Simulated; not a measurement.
# Run report: MgO, single-point calculation

System: MgO (2 atoms in the cell).
Method: DFT HSE06, scalar-relativistic, plane waves, PAW, no spin polarisation (unnamed code).

Figures and captions count atoms from 1; the log counts them from 0 in places.

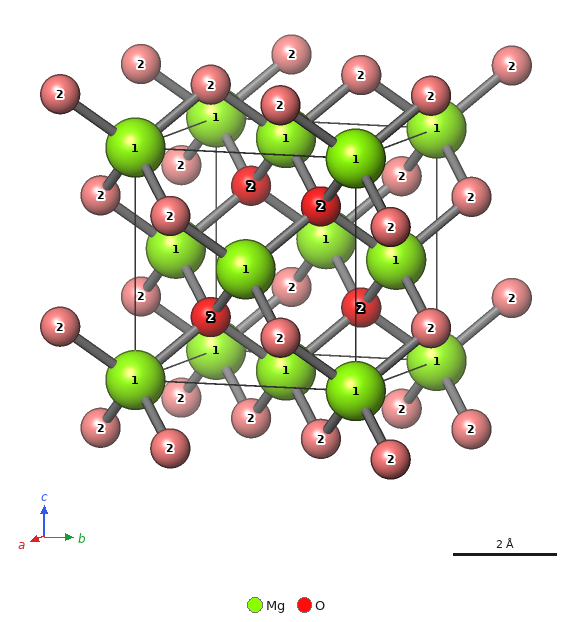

**Figure 1.** The structure as given in the input (ball-and-stick view of the cell 4 times as large as that of the calculation, set on its symmetry axes, seen slightly off an axis; neighbours outside the cell are drawn fainter; atoms are numbered from 1 in the order of the input). Near neighbours in the crystal (not all of them lie inside the picture): Mg has 4 O at 1.98 Å; O has 4 Mg at 1.98 Å.

Input:
```yaml
crystal:
  lattice:
    - [0.0, 2.2822272281, 2.2822272281]
    - [2.2822272281, 0.0, 2.2822272281]
    - [2.2822272281, 2.2822272281, 0.0]
  atoms:
    - { symbol: Mg, position: [0.0, 0.0, 0.0] }
    - { symbol: O, position: [0.25, 0.25, 0.25] }
basis:
  ecutwfc: 420
kpoints:
  mp_grid: { grid: [6, 6, 6] }
hamiltonian:
  xc: hse06
scf:
  occupations: { method: gaussian, width: 0.05 }
output:
  forces: true
  stress: true
  eigenvalues: true
```

Hardware: 4 threads of Arm Neoverse V2, 24 GiB of memory available, shared host.

Command:
```bash
dft run input.yaml --threads 4 --pin off --max-ram 12288MiB --backend cpu --events-out ev --progress --plain --runs-dir out
```

The program's output:
```
Warning: output.stress: scf.convergence.dr2_threshold = 1e-7 eV (the SCF's general default) is looser than the 2e-10 eV advised for a printed stress (1e-10 eV for each atom of the cell: 2). What an SCF threshold leaves in a stress goes as its square root, and in the free energy as the threshold itself, and one threshold admits the most on a small cell: of the crystals measured, under no hybrid functional and no lock of the moments, on runs that ended without the residual-converged pass, on stresses that held no estimate of that error, the worst erred by over 100 MPa in a component at 1e-7 eV an atom and by under 5 at 1e-10. Set scf.convergence.dr2_threshold to 2e-10 eV or tighter. The threshold is an SCF's pass mark: one that does not reach it within its budget of iterations ends unconverged, or closes short of it on a stop that the run arms, and scf.convergence.dr2_threshold's page says what that costs each kind of run
Warning: output.stress: scf.exx.energy_threshold = 1e-6 eV is looser than the 2e-8 eV advised for a stress under a hybrid functional (1e-8 eV for each atom of the cell: 2). Every SCF of the exchange loop can meet its threshold on dr2 while the loop round them stops early: no threshold on dr2 bounds what that leaves in the stress. Set scf.exx.energy_threshold to 2e-8 eV or tighter. The threshold is the loop's pass mark: a loop that does not reach it within its budget of cycles ends unconverged, and scf.exx.energy_threshold's page has the law
Engine: dft, aarch64-unknown-linux-gnu
Pseudopotentials: kind: paw
Pseudopotential: Mg, paw, valence charge 10, recommended cutoff 420 eV (normal), Mg.paw
Pseudopotential: O, paw, valence charge 6, recommended cutoff 420 eV (normal), O.paw
Functional definition: HSE06
  parameter a = 0.25
  parameter omega = 0.11/bohr
  exchange = pbe_x - a*pbe_x_sr(omega) + a*exact_x_sr(omega)
  correlation = pbe_c
Crystal: 2 atoms, lattice volume = 23.774 Å³
Basis set: ecut = 420 eV, 459 PW (Γ), exchange–correlation on 48×48×48 points (8 copies of the dense FFT grid, shifted against one another)
Bands: 12, of which v1, the nominal top of the filled ones, is band 8 counted from 1 (7 counted from 0)
Symmetry: 24 space group operations
Space group: F-43m (ITA 216), of the structure as read, at distance tolerance 2.9e-5 Å
k-points: 16 of 216 (time reversal used)
Non-local potential: Mg, projectors of the file, l = 0: 3, l = 1: 2, l = 2: 1
Non-local potential: O, projectors of the file, l = 0: 2, l = 1: 2, l = 2: 1
PAW form: soft (Blöchl's): semilocal exchange-correlation on the pseudo side does not see the compensation charge
PAW frozen core: Mg, regenerated for the run's functional, and the local potential with it (the file was generated under x = pbe(κ = 0.804, μ = 0.2195149727645171), c = pbe(β = 0.06672455060314922))
PAW frozen core: O, regenerated for the run's functional, and the local potential with it (the file was generated under x = pbe(κ = 0.804, μ = 0.2195149727645171), c = pbe(β = 0.06672455060314922))
PAW one-centre angular grid: Mg, 110 points (default); XC on 96 Gauss nodes
PAW one-centre angular grid: O, 110 points (default); XC on 96 Gauss nodes
Initial density: superposition of atomic densities (neutral atoms: chi_scale 0, normalization atom), corrected by the library's trained network
Initial wavefunctions: pseudopotential atomic-orbital guess
Functional: x = pbe(κ = 0.804, μ = 0.2195149727645171), c = pbe(β = 0.06672455060314922), warm-up for x = pbe(κ = 0.804, μ = 0.2195149727645171) + 0.25 (exact − pbe) at short range (hse, ω = 0.20786987370883472 Å⁻¹), c = pbe(β = 0.06672455060314922); HSE06 as pw.x's `hse` composes it (authors' and Libxc's form: `xc: wpbeh`)
SCF iter   1: F=—  HF=-2493.929514 eV  |F-HF|=—  |Δ(HF+E_count)|=         —  Δρ=1.49e-3  dr2=4.95e-4  ethr=1.77e-3  ⟨swp⟩=2.0  Hψ=1311  notcnv=0
preconditioner: auto → none  [insulator: Δε(μ)=3.637 eV  Ē_g=16.790 eV  σ=0.050 eV  W_gap=1.00  n_scr=8 (ndim 8)  ℏωp=21.5 eV  f_vac=0.008  D(μ)=0.00/eV (n_scr^D=0)]
SCF iter   2: F=-2493.929356 eV  HF=-2493.929395 eV  |F-HF|=3.83e-5  |Δ(HF+E_count)|=   1.20e-4  Δρ=5.38e-4  dr2=6.55e-5  ethr=3.09e-6  ⟨swp⟩=3.1  Hψ=388  notcnv=0
SCF 1 stopped early in 2 iterations: F = -2493.929356 eV  dr2 = 6.55e-5
  greatest PAW one-centre occupation: 1.000 electrons in one spin orbital (limit 2), on the Mg atom at site 0 (counted from 0), in its partial waves of l = 0
Initial density: handed on by an earlier stage of this run
Initial wavefunctions: those handed on with the density
Functional: x = pbe(κ = 0.804, μ = 0.2195149727645171) + 0.25 (exact − pbe) at short range (hse, ω = 0.20786987370883472 Å⁻¹), c = pbe(β = 0.06672455060314922); HSE06 as pw.x's `hse` composes it (authors' and Libxc's form: `xc: wpbeh`)
Exchange kernel: α = 0.2500, screened, ω = 0.2079 Å⁻¹, Wigner–Seitz truncation, v(0) = 1042.9089 eV·Å³, q-mesh 6×6×6, nearest image of the exchange supercell L = 19.37 Å, pair-density grid 15×15×15, without the augmentation charges, whose exchange is taken in its separable form by FFT convolution over the k-point mesh (sized by the pseudopotential files, 18×18×18 at the most), smooth part of the exact exchange by density-matrix convolution
Frozen-core exchange: fock
SCF iter   1: F=—  HF=-2494.086326 eV  |F-HF|=—  |Δ(HF+E_count)|=         —  Δρ=7.08e-3  dr2=9.54e-3  ethr=4.09e-6  ⟨swp⟩=5.2  Hψ=824  notcnv=0
preconditioner: auto → none  [insulator: Δε(μ)=5.250 eV  Ē_g=19.183 eV  σ=0.050 eV  W_gap=1.00  n_scr=8 (ndim 8)  ℏωp=21.5 eV  f_vac=0.010  D(μ)=0.00/eV (n_scr^D=0)]
SCF iter   2: F=—  HF=-2494.083044 eV  |F-HF|=—  |Δ(HF+E_count)|=   3.28e-3  Δρ=4.07e-3  dr2=1.74e-3  ethr=4.09e-6  ⟨swp⟩=3.8  Hψ=467  notcnv=0
SCF iter   3: F=—  HF=-2494.086338 eV  |F-HF|=—  |Δ(HF+E_count)|=   3.29e-3  Δρ=1.74e-3  dr2=9.25e-4  ethr=4.09e-6  ⟨swp⟩=3.1  Hψ=361  notcnv=0
iter 4 solved again at ethr=2.57e-8 eV; its pass at ethr=4.09e-6 eV (dr2=4.12e-6 eV) is discarded
SCF iter   4: F=—  HF=-2494.086084 eV  |F-HF|=—  |Δ(HF+E_count)|=   2.54e-4  Δρ=1.83e-4  dr2=1.42e-5  ethr=2.57e-8  ⟨swp⟩=3.2  Hψ=824  notcnv=0
SCF iter   5: F=—  HF=-2494.086139 eV  |F-HF|=—  |Δ(HF+E_count)|=   5.49e-5  Δρ=2.92e-4  dr2=2.13e-5  ethr=2.57e-8  ⟨swp⟩=3.9  Hψ=404  notcnv=0
SCF iter   6: F=-2494.086131 eV  HF=-2494.086134 eV  |F-HF|=3.08e-6  |Δ(HF+E_count)|=   5.10e-6  Δρ=8.63e-5  dr2=2.70e-6  ethr=2.57e-8  ⟨swp⟩=4.0  Hψ=431  notcnv=0
SCF 2 stopped early in 6 iterations: F = -2494.086131 eV  dr2 = 2.70e-6
hybrid outer 1: dexx = +4.018e-3 eV, tail = 3.67e-5 eV
Exchange kernel: α = 0.2500, screened, ω = 0.2079 Å⁻¹, Wigner–Seitz truncation, v(0) = 1042.9089 eV·Å³, q-mesh 6×6×6, nearest image of the exchange supercell L = 19.37 Å, pair-density grid 15×15×15, without the augmentation charges, whose exchange is taken in its separable form by FFT convolution over the k-point mesh (sized by the pseudopotential files, 18×18×18 at the most), smooth part of the exact exchange by density-matrix convolution
Frozen-core exchange: fock
SCF iter   1: F=—  HF=-2494.086084 eV  |F-HF|=—  |Δ(HF+E_count)|=         —  Δρ=4.16e-5  dr2=2.41e-7  ethr=1.15e-6  ⟨swp⟩=2.8  Hψ=404  notcnv=0
preconditioner: auto → none  [insulator: Δε(μ)=5.266 eV  Ē_g=19.150 eV  σ=0.050 eV  W_gap=1.00  n_scr=8 (ndim 8)  ℏωp=21.5 eV  f_vac=0.026  D(μ)=0.00/eV (n_scr^D=0)]
SCF iter   2: F=—  HF=-2494.086085 eV  |F-HF|=—  |Δ(HF+E_count)|=   3.06e-7  Δρ=2.70e-5  dr2=1.34e-7  ethr=1.20e-9  ⟨swp⟩=4.0  Hψ=544  notcnv=0
SCF iter   3: F=-2494.086085 eV  HF=-2494.086085 eV  |F-HF|=5.67e-9  |Δ(HF+E_count)|=   1.92e-8  Δρ=6.34e-6  dr2=3.71e-9  ethr=7.36e-10  ⟨swp⟩=3.0  Hψ=367  notcnv=0
SCF 3 converged in 3 iterations: F = -2494.086085 eV  dr2 = 3.71e-9
  Residual-converged pass: ⟨swp⟩=3.2  Hψ=410  notcnv=0  max |occ|·‖R‖ = 2.2e-6 eV (tolerance 2.4e-6 eV)  dr2=3.68e-9  dr2_onsite=1.95e-9  max |Δocc| = 0.0e0
```

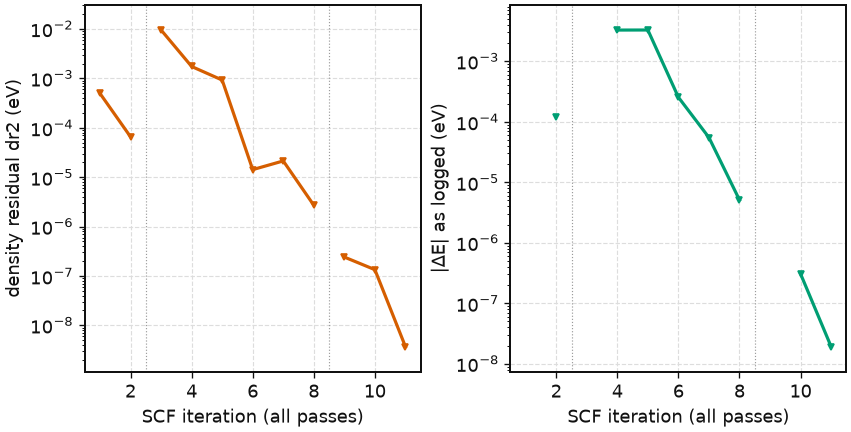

**Figure 2.** Convergence of the self-consistent field: density residual dr2 and size of the energy change against the SCF iteration. The run starts with a semilocal functional; after that each stretch between dotted lines is one SCF of the hybrid functional between two exact rebuilds of the exchange operator by the outer loop. Early passes are stopped at a loose threshold. The passes take 2, 6 and 3 iterations.

```
hybrid outer 2: dexx = +2.349e-7 eV, tail = 2.14e-8 eV, Δε = 1.91e-3 eV (about 8.75e-5 eV left of the loop's levels)
hybrid SCF converged: 2 outer / 9 inner (+2 warm-up), last move |dexx| = 2.35e-7 eV, tail = 2.14e-8 eV
Stability not checked: this state was not tested for a lower state beside it, because the functional holds exact exchange (a hybrid, or Hartree-Fock), whose exchange loop this test does not read (fock_operator; see scf.lower_state_search)
Free energy (F): -2494.086085 eV
Frozen-core exchange: fock
Harris-Foulkes:  -2494.086085 eV  (|F-HF|=5.67e-9)
Internal energy: -2494.086085 eV  (E = F + TS)
E sigma→0 (E₀):  -2494.086085 eV
Fermi energy:    6.069073 eV
--- Per-component energies (eV) ---
  E_band       = -381.735163
  E_kinetic    = 255.404362
  E_local      = -1867.632245  (includes V_loc(G=0)·N_el)
  E_nonlocal   = 141.347617
  E_hartree    = 666.619415
  E_xc         = -84.317789
  E_vxc        = -106.977673  (∫ρ·V_xc dr)
  E_exx        = -71.354883  (= α·E_x^exact, valence–valence)
  E_paw        = -398.745965  (= ΣΔE_a)
  E_vpaw       = 5.589177  (= ΣTr[D̂ρ^β])
  E_aug_tail   = 0.002462  (compensation charges beyond the density's cutoff)
  E_ewald      = -1135.347517
  E_core_change = -0.061541  (= ΣΔE_core)
  E_smearing   = -0.000000  (= −TS)
  E_closure    = -0.000001  (closes the sum)
  Σ components = -2494.086085   (vs F -2494.086085, Δ=0.00e0)
--- Forces (eV/Å), atoms counted from 1 ---
  atom   1  Mg     0.00000000    -0.00000000     0.00000000
  atom   2  O     -0.00000000     0.00000000    -0.00000000
  max |Σ_I F_I| component: 2.20e-16 eV/Å
--- Stress (GPa, compression-positive) ---
       -0.055804       0.000000      -0.000000
        0.000000      -0.055804       0.000000
       -0.000000       0.000000      -0.055804
  P = ⅓ Tr σ = -0.0558 GPa (-0.558 kbar)
--- Band table (eV; the first three rows and the last of 16) ---
  k-point 0: bands = ["-72.3962", "-37.2849", "-37.2849", "-37.2849", "-13.9351", "3.4356", "3.4356", "3.4356", "8.7020", "22.3084", "22.3084", "22.3084"]
  k-point 1: bands = ["-72.3954", "-37.2960", "-37.2865", "-37.2865", "-13.7639", "2.3607", "3.3817", "3.3817", "10.0198", "20.1938", "21.9876", "21.9876"]
  k-point 2: bands = ["-72.3937", "-37.3183", "-37.2896", "-37.2896", "-13.4024", "0.8530", "3.2787", "3.2787", "12.2604", "17.1552", "20.5770", "20.5770"]
  k-point 15: bands = ["-72.3918", "-37.3238", "-37.3059", "-37.3007", "-12.9913", "1.1756", "2.1146", "2.4113", "12.4215", "16.9347", "19.6326", "20.0850"]
```

Key numbers:

| quantity | value |
| --- | --- |
| outcome | converged |
| space group (tolerance 0.01 Å) | F-43m (216) |
| electrons treated | 16 |
| free energy | −2494.0861 eV |
| Fermi energy | 6.069 eV |
| gap on the k-point mesh | 5.27 eV |
| pressure | −0.06 GPa |
| largest force (length of the vector) | under 0.001 eV/Å |
| wall time | 3.5 s (CPU time 11 s) |
| peak memory | 0.63 GiB |

Remarks:

Warnings of the run: the exchange loop's threshold is looser than advised for the stress; the SCF threshold is looser than advised for the printed stress.
